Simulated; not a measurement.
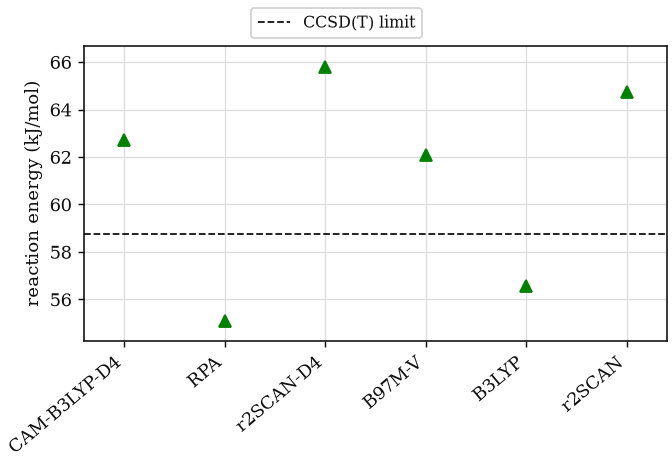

Electronic reaction energy of Si₂H₆SO (O[SiH2][SiH2]S) + H₂ ([H][H]) → Si₂H₆S ([SiH3][SiH2]S) + H₂O (O) (SMILES in brackets) at several levels (functionals in def2-TZVPP unless a basis is named), isolated molecules at PBE0-D4 triple-zeta geometries, minima by their frequencies, no zero-point or thermal terms. The line is frozen-core CCSD(T) at the basis limit (MP2 extrapolated from triple and quadruple zeta, plus CCSD(T) less MP2 in a smaller set). RPA holds a correlation term that converges slowly with the basis, so part of the distance to the limit is basis error. No dispersion term is added to B3LYP and r2SCAN.

Question: What do zero-point energy and temperature add?

Answer: Zero-point change 10.9 kJ/mol; at 298.15 K and 1 bar the CCSD(T) limit plus thermal terms gives an enthalpy of reaction of 68.6 and a free energy of 57.7 kJ/mol (harmonic PBE0-D4 modes, ideal gas).

Question: Give the values.

Answer:
```csv
level,kJ/mol,less CCSD(T) limit
CAM-B3LYP-D4,62.7,4.0
RPA,55.1,−3.7
r2SCAN-D4,65.8,7.0
B97M-V,62.1,3.3
B3LYP,56.5,−2.2
r2SCAN,64.7,6.0
CCSD(T) limit,58.8,0.0
```

Known limits of this run: one conformer of each flexible molecule.
